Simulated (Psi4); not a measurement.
**Geometry relaxation, with input and output: BH$_{2}$F (part 1 of 2)**

System: BH$_{2}$F, SMILES BF.
Method: r2SCAN/pcseg-1, RKS (Psi4 1.11).

The atoms were displaced at random from an optimised geometry.

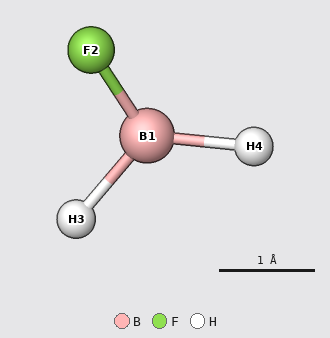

The input geometry (ball-and-stick view, seen at a tilt; atoms are numbered from 1 in the order of the input). Bond lengths as drawn: B–F 1.20 Å and B–H 1.13 to 1.20 Å.

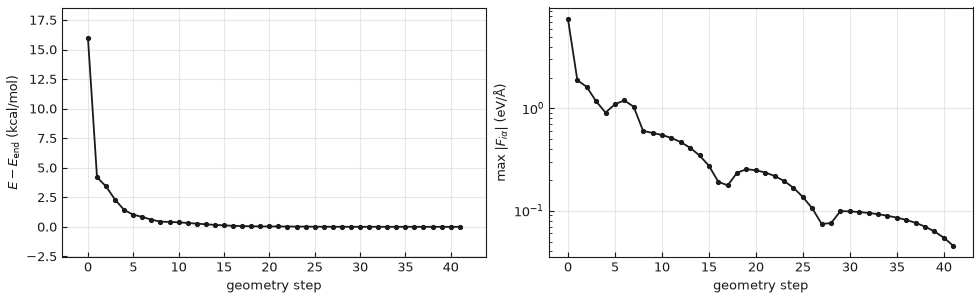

Progress of the relaxation, step by step (steps are counted from 0).

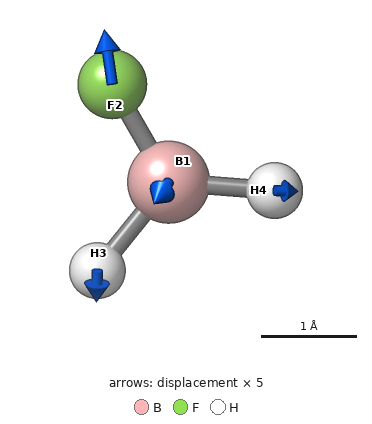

The starting structure with the displacements as blue arrows, magnified 5 times (ball-and-stick view, seen on its broad side). The two geometries are laid on each other by the best rigid fit. The energy falls by 16.0 kcal/mol in 41 geometry steps. The largest force component goes from 7.5 to 0.045 eV/Å. F2 moves most after the best rigid fit: 0.12 Å. By element the largest moves are F 0.12 Å, B 0.09 Å, H 0.07 Å. Among the contacts that change: B1–F2 1.195 → 1.327 Å, B1–H4 1.131 → 1.201 Å. Among the angles that change: F2–B1–H3 111.2° → 117.1°, F2–B1–H4 122.8° → 117.7°. (Atoms are counted from 1 in the order of the input.)

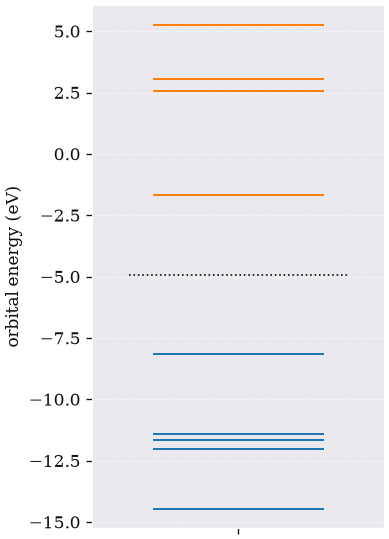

Orbital energies near the frontier; the dotted line parts filled from empty levels, and levels within 0.02 eV of each other stand side by side. Highest filled −8.15 eV, lowest empty −1.70 eV, 6.45 eV apart.

The input and output of the run follow.

Input (run.py)
```python
import numpy as np
from ase.calculators.psi4 import Psi4
from ase import Atoms
from ase.optimize import FIRE

a = Atoms(['B', 'F', 'H', 'H'], positions=[
    [0.018768, 0.082360, 0.019998],
    [0.973816, -0.262963, 0.650199],
    [-0.906565, -0.654027, 0.198744],
    [0.081101, 0.829455, -0.826814],
])
calc = Psi4(atoms=a, method='r2scan', basis='pcseg-1', memory='1600MB', num_threads=1, charge=0, multiplicity=1, label='calc')
a.calc = calc

opt = FIRE(a)
done = opt.run(fmax=0.05, steps=60)
print('converged:', done)
for s, p in zip(a.symbols, a.positions):
    print(f'{s:2s} {p[0]:12.6f} {p[1]:12.6f} {p[2]:12.6f}')
```

Launch command:
```bash
python run.py
```

What the program printed
```
gradient() will perform analytic gradient computation.

   => Loading Basis Set <=

    Name: PCSEG-1
    Role: ORBITAL
    Keyword: BASIS

         ---------------------------------------------------------
                                   SCF
                              RKS Reference
                        1 Threads,   1525 MiB Core
         ---------------------------------------------------------

  ==> Geometry <==

    Molecular point group: c1
    Full point group: C1

    Geometry (in Angstrom), charge = 0, multiplicity = 1:

       Center              X                  Y                   Z               Mass
    ------------   -----------------  -----------------  -----------------  -----------------
         B           -0.611606665305     0.147600451271    -0.413140104222    11.009305360000
         F            0.466999612918    -0.112418974833     0.315352931979    18.998403162730
         H           -1.590332896955    -0.511204795065    -0.194170358845     1.007825032230
         H           -0.531942613276     1.018041350387    -1.237443790734     1.007825032230

  Running in c1 symmetry.

  Rotational constants: A =      7.35715  B =      1.05744  C =      0.92456 [cm^-1]
  Rotational constants: A = 220561.73804  B =  31701.38014  C =  27717.53881 [MHz]
  Nuclear repulsion =   27.004584482101397

  Charge       = 0
  Multiplicity = 1
  Electrons    = 16
  Nalpha       = 8
  Nbeta        = 8

  ==> Algorithm <==

  SCF Algorithm Type is DF.
  DIIS enabled.
  MOM disabled.
  Fractional occupation disabled.
  Guess Type is SAD.
  Energy threshold   = 1.00e-08
  Density threshold  = 1.00e-08
  Integral threshold = 1.00e-12

  ==> Primary Basis <==

  Basis Set: PCSEG-1
    Blend: PCSEG-1
    Number of shells: 18
    Number of basis functions: 38
    Number of Cartesian functions: 40
    Spherical Harmonics?: true
    Max angular momentum: 2

  ==> DFT Potential <==

   => LibXC <=

    Version 7.1.2

   => Composite Functional: R2SCAN <=

    r2SCAN Meta-GGA XC Functional  (0.1021/acs.jpclett.0c02405)

    Deriv               =              1
    GGA                 =           TRUE
    Meta                =           TRUE

    Exchange Hybrid     =          FALSE
    MP2 Hybrid          =          FALSE

   => Exchange Functionals <=

    1.0000   XC_MGGA_X_R2SCAN

   => Correlation Functionals <=

    1.0000   XC_MGGA_C_R2SCAN

   => LibXC Density Thresholds  <==

    XC_MGGA_C_R2SCAN:  1.00E-15
    XC_MGGA_X_R2SCAN:  1.00E-11

   => Molecular Quadrature <=

    Radial Scheme          =       TREUTLER
    Pruning Scheme         =           NONE
    Nuclear Scheme         =       TREUTLER

    Blocking Scheme        =         OCTREE
    BS radius alpha        =              1
    Pruning alpha          =              1
    Radial Points          =             75
    Spherical Points       =            302
    Total Points           =          87866
    Total Blocks           =            695
    Max Points             =            256
    Max Functions          =             38
    Weights Tolerance      =       1.00E-15

   => Loading Basis Set <=

    Name: (PCSEG-1 AUX)
    Role: JKFIT
    Keyword: DF_BASIS_SCF

  ==> Integral Setup <==

  DFHelper Memory: AOs need 0.003 GiB; user supplied 0.890 GiB.
  SCF_SUBTYPE=INCORE selected. In-core MEM_DF algorithm will be used.
  Using in-core AOs.

  ==> MemDFJK: Density-Fitted J/K Matrices <==

    J tasked:                   Yes
    K tasked:                    No
    wK tasked:                   No
    Memory [MiB]:               911
    Algorithm:                 Core
    Schwarz Cutoff:           1E-12
    Mask sparsity (%):       0.0000
    Fitting Condition:        1E-10

   => Auxiliary Basis Set <=

  Basis Set: (PCSEG-1 AUX)
    Blend: DEF2-UNIVERSAL-JKFIT
    Number of shells: 62
    Number of basis functions: 188
    Number of Cartesian functions: 222
    Spherical Harmonics?: true
    Max angular momentum: 4

  Cached 100.0% of DFT collocation blocks in 0.228 [GiB].

  Minimum eigenvalue in the overlap matrix is 2.2869403584E-02.
  Reciprocal condition number of the overlap matrix is 5.8326203233E-03.
    Using symmetric orthogonalization.

  ==> Pre-Iterations <==

  SCF Guess: Superposition of Atomic Densities via on-the-fly atomic UHF (no occupation information).

   -------------------------
    Irrep   Nso     Nmo
   -------------------------
     A         38      38
   -------------------------
    Total      38      38
   -------------------------

  ==> Iterations <==

                           Total Energy        Delta E     RMS |[F,P]|

   @DF-RKS iter SAD:  -125.32860807955906   -1.25329e+02   0.00000e+00
   @DF-RKS iter   1:  -125.78029513092409   -4.51687e-01   8.63354e-03 ADIIS/DIIS
   @DF-RKS iter   2:  -125.77353487236100    6.76026e-03   1.08769e-02 ADIIS/DIIS
   @DF-RKS iter   3:  -125.82607899000128   -5.25441e-02   2.61886e-03 ADIIS/DIIS
   @DF-RKS iter   4:  -125.83020005312935   -4.12106e-03   2.25551e-04 ADIIS/DIIS
   @DF-RKS iter   5:  -125.83023889369352   -3.88406e-05   3.53581e-05 DIIS
   @DF-RKS iter   6:  -125.83023979912056   -9.05427e-07   2.80109e-06 DIIS
   @DF-RKS iter   7:  -125.83023980621412   -7.09356e-09   5.43479e-07 DIIS
   @DF-RKS iter   8:  -125.83023980638012   -1.65997e-10   6.03253e-08 DIIS
   @DF-RKS iter   9:  -125.83023980638247   -2.34479e-12   4.39030e-09 DIIS
  Energy and wave function converged.

  ==> Post-Iterations <==

   Electrons on quadrature grid:
      Ntotal   =   16.0000038526 ; deviation = 3.853e-06

    Orbital Energies [Eh]
    ---------------------

    Doubly Occupied:

       1A    -24.497368     2A     -6.701329     3A     -1.190557
       4A     -0.531116     5A     -0.442577     6A     -0.429047
       7A     -0.419240     8A     -0.299515

    Virtual:

       9A     -0.062293    10A      0.094447    11A      0.112070
      12A      0.193672    13A      0.235574    14A      0.289143
      15A      0.308963    16A      0.474089    17A      0.623148
      18A      0.646450    19A      1.028077    20A      1.030939
      21A      1.199819    22A      1.239165    23A      1.444472
      24A      1.521852    25A      1.605057    26A      1.730362
      27A      1.878288    28A      1.993129    29A      2.052341
      30A      2.208357    31A      2.375198    32A      2.422041
      33A      2.494347    34A      2.759259    35A      2.826710
      36A      3.119718    37A      3.282200    38A      3.479262

    Final Occupation by Irrep:
              A
    DOCC [     8 ]
    NA   [     8 ]
    NB   [     8 ]

  @DF-RKS Final Energy:  -125.83023980638247

   => Energetics <=

    Nuclear Repulsion Energy =             27.0045844821013965
    One-Electron Energy =                -226.7932731048528865
    Two-Electron Energy =                  89.1447921149184026
    DFT Exchange-Correlation Energy =     -15.1863432985493692
    Empirical Dispersion Energy =           0.0000000000000000
    VV10 Nonlocal Energy =                  0.0000000000000000
    Total Energy =                       -125.8302398063824654

Computation Completed

Properties will be evaluated at   0.000000,   0.000000,   0.000000 [a0]

Properties computed using the SCF density matrix

 Multipole Moments:

 ------------------------------------------------------------------------------------
     Multipole            Electronic (a.u.)      Nuclear  (a.u.)        Total (a.u.)
 ------------------------------------------------------------------------------------

 L = 1.  Multiply by 2.5417464519 to convert [e a0] to [Debye]
 Dipole X            :          1.6208560           -1.8468526           -0.2259967
 Dipole Y            :         -0.3833320            0.4404348            0.0571027
 Dipole Z            :          1.0914198           -1.2455908           -0.1541711
 Magnitude           :                                                    0.2794708

 ------------------------------------------------------------------------------------

	total time  =          2 seconds =       0.03 minutes

         ------------------------------------------------------------
                                   SCF GRAD
         ------------------------------------------------------------

  ==> Geometry <==

    Molecular point group: c1
    Full point group: C1

    Geometry (in Angstrom), charge = 0, multiplicity = 1:

       Center              X                  Y                   Z               Mass
    ------------   -----------------  -----------------  -----------------  -----------------
         B           -0.611606665305     0.147600451271    -0.413140104222    11.009305360000
         F            0.466999612918    -0.112418974833     0.315352931979    18.998403162730
         H           -1.590332896955    -0.511204795065    -0.194170358845     1.007825032230
         H           -0.531942613276     1.018041350387    -1.237443790734     1.007825032230

  Nuclear repulsion =   27.004584482101397

  ==> Basis Set <==

  Basis Set: PCSEG-1
    Blend: PCSEG-1
    Number of shells: 18
    Number of basis functions: 38
    Number of Cartesian functions: 40
    Spherical Harmonics?: true
    Max angular momentum: 2

  ==> DFJKGrad: Density-Fitted SCF Gradients <==

    Gradient:                    1
    J tasked:                  Yes
    K tasked:                   No
    wK tasked:                  No
    Integrals threads:           1
    Memory [MiB]:             1144
    Schwarz Cutoff:          1E-12
    Fitting Condition:       1E-10

   => Auxiliary Basis Set <=

  Basis Set: (PCSEG-1 AUX)
    Blend: DEF2-UNIVERSAL-JKFIT
    Number of shells: 62
    Number of basis functions: 188
    Number of Cartesian functions: 222
    Spherical Harmonics?: true
    Max angular momentum: 4

  ==> DFT Potential <==

   => LibXC <=

    Version 7.1.2

   => Composite Functional: R2SCAN <=

    r2SCAN Meta-GGA XC Functional  (0.1021/acs.jpclett.0c02405)

    Deriv               =              1
    GGA                 =           TRUE
    Meta                =           TRUE

    Exchange Hybrid     =          FALSE
    MP2 Hybrid          =          FALSE

   => Exchange Functionals <=

    1.0000   XC_MGGA_X_R2SCAN

   => Correlation Functionals <=

    1.0000   XC_MGGA_C_R2SCAN

   => LibXC Density Thresholds  <==

    XC_MGGA_C_R2SCAN:  1.00E-15
    XC_MGGA_X_R2SCAN:  1.00E-11

   => Molecular Quadrature <=

    Radial Scheme          =       TREUTLER
    Pruning Scheme         =           NONE
    Nuclear Scheme         =       TREUTLER

    Blocking Scheme        =         OCTREE
    BS radius alpha        =              1
    Pruning alpha          =              1
    Radial Points          =             75
    Spherical Points       =            302
    Total Points           =          87866
    Total Blocks           =            695
    Max Points             =            256
    Max Functions          =             38
    Weights Tolerance      =       1.00E-15

  -Total Gradient:
     Atom            X                  Y                   Z
    ------   -----------------  -----------------  -----------------
       1       -0.000451647704     0.000404418209    -0.000326944237
       2       -0.000884500734    -0.000361872187    -0.000111024103
       3        0.000634022498    -0.000283317707     0.000461214138
       4        0.000115533329     0.000377652802    -0.000418092794

	total time  =          1 seconds =       0.02 minutes
```

Timing: the Psi4 run behind this (4 atoms in its input) took 96 s of wall time on one thread of Intel Xeon 6975P-C (Granite Rapids). The host was shared, so the time is rough.
